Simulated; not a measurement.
Geometry relaxation, with input and output: HBr (charge +1)

- system: HBr, charge +1, multiplicity 2
- method: CCSD(T)/cc-pVDZ, UHF

The geometry was optimised with CCSD(T)/cc-pVDZ.

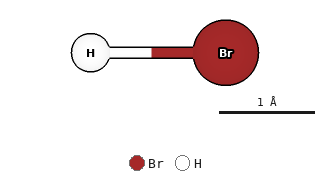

Figure 1. The starting structure (ball-and-stick view, seen at a tilt). Bond lengths as drawn: Br–H 1.42 Å.

Input:
```yaml
crystal:
  periodic: [false, false, false]
  atoms:
    - {symbol: Br, position_ang: [-0.604720, 0.218502, -0.305808]}
    - {symbol: H, position_ang: [0.604720, -0.218502, 0.305808]}
basis:
  gaussian:
    orbitals: cc-pVDZ
total_charge: 1
magnetization:
  spin_polarized: true
  initial_magnetization: 1
correlation:
  method: ccsd_t
accuracy: high
scf:
  omitted_lower_state_checks: [cluster_reference]
relax: {}
```

Command:
```bash
dft run run.yaml --threads 1 --pin off --max-ram 3480MiB --events-out events.jsonl --progress --plain --runs-dir runs
```

What the program printed:
```
The last accepted step is kept in runs//last_step.txt (removed where the run ends without a failure and the disk answers)
Functional definition: HF
  name "HF"
  exchange = exact_x
  correlation = 0
these checks for a lower state are left out or cut short: cluster_reference
574 factors; integrals over basis functions are off by at most 2.9e-9 eV
mean field evaluation 1: about -70002.9297 eV, gradient 7.5e0 eV
mean field evaluation 2: about -70002.9788 eV, gradient 7.5e0 eV
mean field evaluation 4: about -70003.3644 eV, gradient 6.6e-1 eV
mean field evaluation 8: about -70003.3689 eV, gradient 1.3e-3 eV
mean field evaluation 16: about -70002.8652 eV, gradient 7.6e0 eV
mean field evaluation 32: about -70003.3689 eV, gradient 2.0e-8 eV
mean field -70003.36885219 eV, -2572.5763553305 hartree, gradient 2.0e-8 eV, S^2 0.757575; 2 other end points of the search recorded, 0 dependent functions left out
9 core orbitals not correlated: weight in the atoms' cores, before any rotation towards them, 1.000 or more for the frozen orbitals, at most 0.000 for the correlated occupied ones
reference -70003.36885219 eV, -2572.5763553305 hartree; 9, 8 occupied and 14, 15 virtual orbitals, 574 factors
second order -3.05007809 eV of doubles, -0.00000000 eV of singles
cycle   1  -3.39949396 eV  change   -3.5e-1 eV  update   3.9e-2
cycle   2  -3.51365908 eV  change   -1.1e-1 eV  update   1.3e-2
cycle   3  -3.52067538 eV  change   -7.0e-3 eV  update   3.2e-3
cycle   4  -3.52126519 eV  change   -5.9e-4 eV  update   9.6e-4
cycle   5  -3.52126256 eV  change    2.6e-6 eV  update   4.2e-4
cycle   6  -3.52126760 eV  change   -5.0e-6 eV  update   1.4e-4
cycle   7  -3.52129436 eV  change   -2.7e-5 eV  update   4.0e-5
cycle   8  -3.52129154 eV  change    2.8e-6 eV  update   1.2e-5
cycle   9  -3.52129137 eV  change    1.8e-7 eV  update   3.1e-6
cycle  10  -3.52129158 eV  change   -2.2e-7 eV  update   8.1e-7
cycle  11  -3.52129164 eV  change   -5.2e-8 eV  update   2.4e-7
cycle  12  -3.52129158 eV  change    5.8e-8 eV  update   4.7e-8
cycle  13  -3.52129159 eV  change   -1.1e-8 eV  update   1.6e-8
cycle  14  -3.52129159 eV  change    1.3e-9 eV  update   8.5e-9
cycle  15  -3.52129149 eV  change    9.7e-8 eV  update   3.6e-8
cycle  16  -3.52129147 eV  change    2.4e-8 eV  update   9.7e-9
cycle  17  -3.52129146 eV  change    2.7e-9 eV  update   1.9e-9
cycle  18  -3.52129146 eV  change   8.9e-10 eV  update  5.0e-10
perturbative correction -0.05754681 eV, -0.0021148063 hartree
the calculation of the forces begins
relax step   1: F+E_penalty+E_count = -70006.94769047 eV  Δ(F+E_penalty+E_count) = +0.000e0 eV  max|allowed force component| = 6.620e-1 eV/Å  Δτ_max = 0.0000 Å  (97 SCF iters, accepted)
these checks for a lower state are left out or cut short: starts, cluster_reference, orbital_swaps, neighbouring_geometries, increment
574 factors; integrals over basis functions are off by at most 2.9e-9 eV
mean field -70003.37180378 eV, -2572.5764637993 hartree, gradient 4.6e-8 eV, S^2 0.757687; 0 other end points of the search recorded, 0 dependent functions left out
9 core orbitals not correlated: weight in the atoms' cores, before any rotation towards them, 1.000 or more for the frozen orbitals, at most 0.000 for the correlated occupied ones
reference -70003.37180378 eV, -2572.5764637993 hartree; 9, 8 occupied and 14, 15 virtual orbitals, 574 factors
second order -3.05518426 eV of doubles, -0.00000000 eV of singles
cycle   1  -3.40510748 eV  change   -3.5e-1 eV  update   3.9e-2
cycle   2  -3.52107176 eV  change   -1.2e-1 eV  update   1.4e-2
cycle   3  -3.52842078 eV  change   -7.3e-3 eV  update   3.3e-3
cycle   4  -3.52904417 eV  change   -6.2e-4 eV  update   1.0e-3
cycle   5  -3.52905727 eV  change   -1.3e-5 eV  update   4.7e-4
cycle   6  -3.52906436 eV  change   -7.1e-6 eV  update   1.6e-4
cycle   7  -3.52909579 eV  change   -3.1e-5 eV  update   4.4e-5
cycle   8  -3.52909313 eV  change    2.7e-6 eV  update   1.3e-5
cycle   9  -3.52909266 eV  change    4.6e-7 eV  update   3.3e-6
cycle  10  -3.52909308 eV  change   -4.1e-7 eV  update   9.1e-7
cycle  11  -3.52909303 eV  change    5.2e-8 eV  update   2.8e-7
cycle  12  -3.52909301 eV  change    1.8e-8 eV  update   5.6e-8
cycle  13  -3.52909300 eV  change    4.8e-9 eV  update   1.7e-8
cycle  14  -3.52909303 eV  change   -2.2e-8 eV  update   1.1e-8
cycle  15  -3.52909282 eV  change    2.1e-7 eV  update   4.7e-8
cycle  16  -3.52909277 eV  change    4.6e-8 eV  update   1.5e-8
cycle  17  -3.52909276 eV  change    9.4e-9 eV  update   3.4e-9
cycle  18  -3.52909276 eV  change   2.0e-10 eV  update  8.1e-10
perturbative correction -0.05819528 eV, -0.0021386372 hartree
the calculation of the forces begins
relax step   2: F+E_penalty+E_count = -70006.95909183 eV  Δ(F+E_penalty+E_count) = -1.140e-2 eV  max|allowed force component| = 1.300e-1 eV/Å  Δτ_max = 0.0124 Å  (59 SCF iters, accepted)
these checks for a lower state are left out or cut short: starts, cluster_reference, orbital_swaps, neighbouring_geometries, increment
574 factors; integrals over basis functions are off by at most 2.9e-9 eV
mean field -70003.37008997 eV, -2572.5764008180 hartree, gradient 1.1e-8 eV, S^2 0.757721; 0 other end points of the search recorded, 0 dependent functions left out
9 core orbitals not correlated: weight in the atoms' cores, before any rotation towards them, 1.000 or more for the frozen orbitals, at most 0.000 for the correlated occupied ones
reference -70003.37008997 eV, -2572.5764008180 hartree; 9, 8 occupied and 14, 15 virtual orbitals, 574 factors
second order -3.05651194 eV of doubles, -0.00000000 eV of singles
cycle   1  -3.40656333 eV  change   -3.5e-1 eV  update   3.9e-2
cycle   2  -3.52300730 eV  change   -1.2e-1 eV  update   1.4e-2
cycle   3  -3.53044676 eV  change   -7.4e-3 eV  update   3.3e-3
cycle   4  -3.53107919 eV  change   -6.3e-4 eV  update   1.1e-3
cycle   5  -3.53109647 eV  change   -1.7e-5 eV  update   4.9e-4
cycle   6  -3.53110477 eV  change   -8.3e-6 eV  update   1.7e-4
cycle   7  -3.53113711 eV  change   -3.2e-5 eV  update   4.6e-5
cycle   8  -3.53113438 eV  change    2.7e-6 eV  update   1.3e-5
cycle   9  -3.53113412 eV  change    2.6e-7 eV  update   3.4e-6
cycle  10  -3.53113443 eV  change   -3.1e-7 eV  update   9.3e-7
cycle  11  -3.53113445 eV  change   -2.1e-8 eV  update   2.9e-7
cycle  12  -3.53113441 eV  change    4.4e-8 eV  update   5.7e-8
cycle  13  -3.53113439 eV  change    1.9e-8 eV  update   1.9e-8
cycle  14  -3.53113441 eV  change   -1.4e-8 eV  update   1.2e-8
cycle  15  -3.53113423 eV  change    1.8e-7 eV  update   5.6e-8
cycle  16  -3.53113420 eV  change    3.1e-8 eV  update   1.9e-8
cycle  17  -3.53113419 eV  change    1.1e-8 eV  update   4.8e-9
cycle  18  -3.53113418 eV  change    2.3e-9 eV  update   1.5e-9
cycle  19  -3.53113418 eV  change    1.0e-9 eV  update  4.4e-10
perturbative correction -0.05836734 eV, -0.0021449601 hartree
the calculation of the forces begins
relax step   3: F+E_penalty+E_count = -70006.95959150 eV  Δ(F+E_penalty+E_count) = -4.997e-4 eV  max|allowed force component| = 3.691e-3 eV/Å  Δτ_max = 0.0032 Å  (42 SCF iters, accepted)
these checks for a lower state are left out or cut short: cluster_reference
574 factors; integrals over basis functions are off by at most 2.9e-9 eV
mean field evaluation 64: about -70002.9197 eV, gradient 7.6e0 eV
mean field -70003.37008997 eV, -2572.5764008180 hartree, gradient 1.1e-8 eV, S^2 0.757721; 3 other end points of the search recorded, 0 dependent functions left out
9 core orbitals not correlated: weight in the atoms' cores, before any rotation towards them, 1.000 or more for the frozen orbitals, at most 0.000 for the correlated occupied ones
reference -70003.37008997 eV, -2572.5764008180 hartree; 9, 8 occupied and 14, 15 virtual orbitals, 574 factors
second order -3.05651194 eV of doubles, -0.00000000 eV of singles
cycle   1  -3.40656333 eV  change   -3.5e-1 eV  update   3.9e-2
cycle   2  -3.52300730 eV  change   -1.2e-1 eV  update   1.4e-2
cycle   3  -3.53044676 eV  change   -7.4e-3 eV  update   3.3e-3
cycle   4  -3.53107919 eV  change   -6.3e-4 eV  update   1.1e-3
cycle   5  -3.53109647 eV  change   -1.7e-5 eV  update   4.9e-4
cycle   6  -3.53110477 eV  change   -8.3e-6 eV  update   1.7e-4
cycle   7  -3.53113711 eV  change   -3.2e-5 eV  update   4.6e-5
cycle   8  -3.53113438 eV  change    2.7e-6 eV  update   1.3e-5
cycle   9  -3.53113412 eV  change    2.6e-7 eV  update   3.4e-6
cycle  10  -3.53113443 eV  change   -3.1e-7 eV  update   9.3e-7
cycle  11  -3.53113445 eV  change   -2.1e-8 eV  update   2.9e-7
cycle  12  -3.53113441 eV  change    4.4e-8 eV  update   5.7e-8
cycle  13  -3.53113439 eV  change    1.9e-8 eV  update   1.9e-8
cycle  14  -3.53113441 eV  change   -1.4e-8 eV  update   1.2e-8
cycle  15  -3.53113423 eV  change    1.8e-7 eV  update   5.6e-8
cycle  16  -3.53113420 eV  change    3.1e-8 eV  update   1.9e-8
cycle  17  -3.53113419 eV  change    1.1e-8 eV  update   4.8e-9
cycle  18  -3.53113418 eV  change    2.3e-9 eV  update   1.5e-9
cycle  19  -3.53113418 eV  change    1.0e-9 eV  update  4.4e-10
perturbative correction -0.05836734 eV, -0.0021449601 hartree
the calculation of the forces begins
mean field evaluation 96: about -70003.3141 eV, gradient 3.3e-1 eV
```

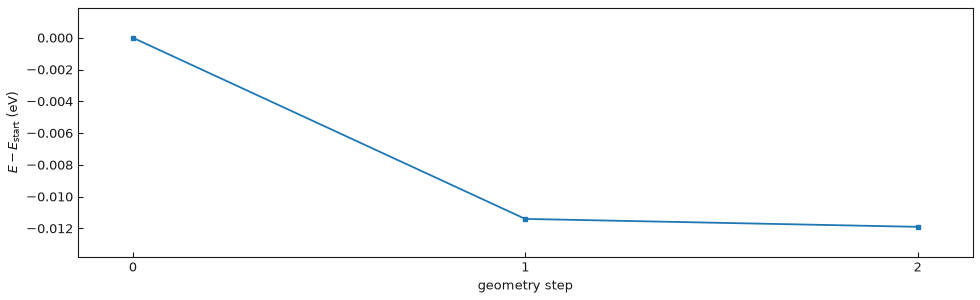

Figure 2. Progress of the relaxation, step by step (the first geometry is step 0 here and step 1 in the log).

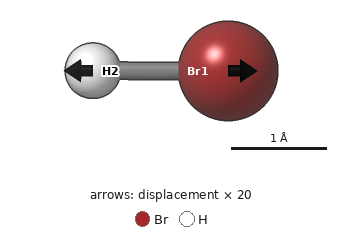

Figure 3. The starting structure with the displacements as black arrows, magnified 20 times (ball-and-stick view, seen at a tilt). The two geometries are laid on each other by the best rigid fit. The energy falls by 0.012 eV in 2 geometry steps. The largest force component goes from 0.66 to 0.0037 eV/Å. The largest moves after the best rigid fit, 0.016 Å, are those of Br1 and H2. Largest moves by element: Br 0.016 Å, H 0.016 Å. Among the contacts that change: Br1–H2 1.424 → 1.455 Å. (Atoms are counted from 1 in the order of the input.)

```
Total energy: -70006.95959150 eV, -2572.7083125659 hartree
Atom 0 at    -0.617965     0.223288    -0.312506 Å, force    -0.003691     0.001334    -0.001867 eV/Å
Atom 1 at     0.617965    -0.223288     0.312506 Å, force     0.003691    -0.001334     0.001867 eV/Å
Dipole moment:     0.277538    -0.100282     0.140351 e Å
Checks for a lower state left out: cluster_reference
```

Trajectory as extended XYZ (Å, eV, eV/Å), 3 frames, from step=1 to step=3:
```
2
Properties=species:S:1:pos:R:3:forces:R:3 step=1 energy=-70006.94769
Br   -0.6047    0.2185   -0.3058   -0.6620   0.2392  -0.3348
H     0.6047   -0.2185    0.3058    0.6620  -0.2392   0.3348
2
Properties=species:S:1:pos:R:3:forces:R:3 step=2 energy=-70006.95909
Br   -0.6153    0.2223   -0.3111   -0.1300   0.0470  -0.0657
H     0.6153   -0.2223    0.3111    0.1300  -0.0470   0.0657
2
Properties=species:S:1:pos:R:3:forces:R:3 step=3 energy=-70006.95959
Br   -0.6180    0.2233   -0.3125   -0.0037   0.0013  -0.0019
H     0.6180   -0.2233    0.3125    0.0037  -0.0013   0.0019
```

Results in brief:

```json
{"quantity": "outcome", "value": "converged"}
{"quantity": "total energy", "value": "−2572.708313 hartree"}
{"quantity": "SCF energy", "value": "−2572.576401 hartree"}
{"quantity": "MP2 energy", "value": "−2572.688726 hartree"}
{"quantity": "CCSD energy", "value": "−2572.706168 hartree"}
{"quantity": "correlation energy", "value": "−0.131912 hartree"}
{"quantity": "(T) correction", "value": "−0.002145 hartree"}
{"quantity": "basis functions", "value": "32"}
{"quantity": "largest force", "value": "0.004 eV/Å"}
{"quantity": "T1 diagnostic", "value": "0.005"}
{"quantity": "⟨S²⟩", "value": "0.758"}
{"quantity": "SCF solution under orbital rotations", "value": "stable"}
{"quantity": "hardware", "value": "1 thread of Arm Neoverse V1, 24 GiB of memory available, shared host"}
{"quantity": "wall time", "value": "12 s"}
{"quantity": "peak memory", "value": "0.12 GiB"}
```
